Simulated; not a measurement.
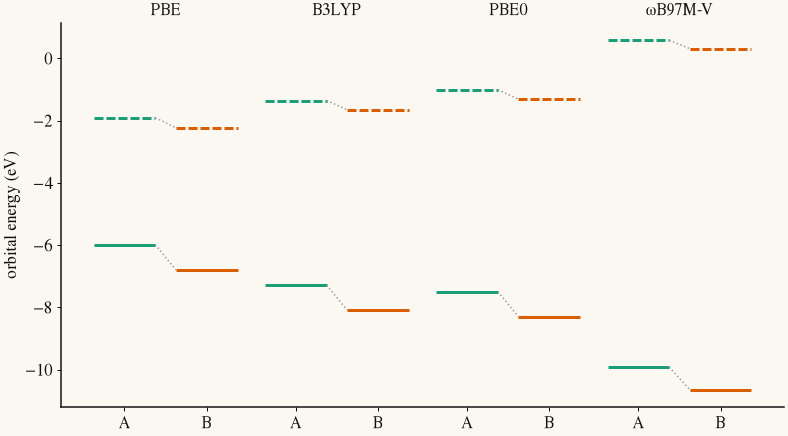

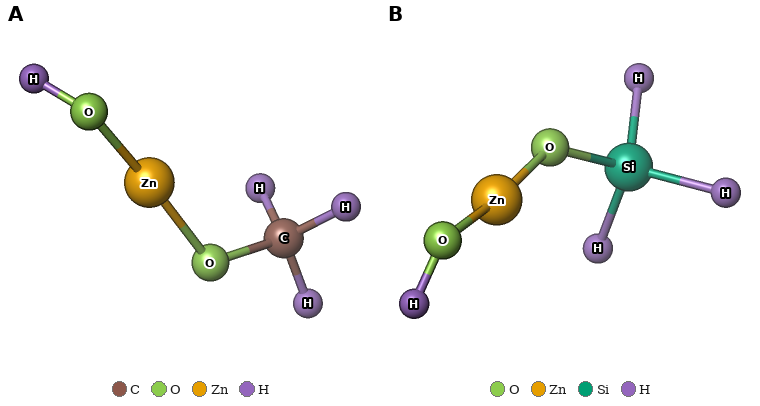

One change: A, CH₄O₂Zn (SMILES C[O][Zn][OH]), becomes B, ZnSiH₄O₂ (SMILES [OH][Zn][O][SiH3]). CH₃ on O is replaced by SiH₃. HOMO (solid) and LUMO (dashed) computed in def2-TZVPP at PBE0-D4/def2-TZVP geometries, both minima by their frequencies, gas phase. Empty levels above zero depend strongly on the basis.

> What does the change do to HOMO and LUMO?

PBE: the HOMO falls by 0.82 eV, the LUMO falls by 0.32 eV, and the separation goes from 4.08 to 4.57 eV. B3LYP: the HOMO falls by 0.80 eV, the LUMO falls by 0.30 eV, and the separation goes from 5.93 to 6.44 eV. PBE0: the HOMO falls by 0.81 eV, the LUMO falls by 0.31 eV, and the separation goes from 6.49 to 6.99 eV. ωB97M-V: the HOMO falls by 0.73 eV, the LUMO falls by 0.27 eV, and the separation goes from 10.50 to 10.96 eV.

> Do the functionals agree on the effect?

They agree on the direction for both levels; the HOMO shift lies between −0.82 and −0.73 eV and the LUMO shift between −0.32 and −0.27 eV, while the separations themselves differ by up to 6.4 eV between functionals.

Caveats: one conformer of each flexible molecule.
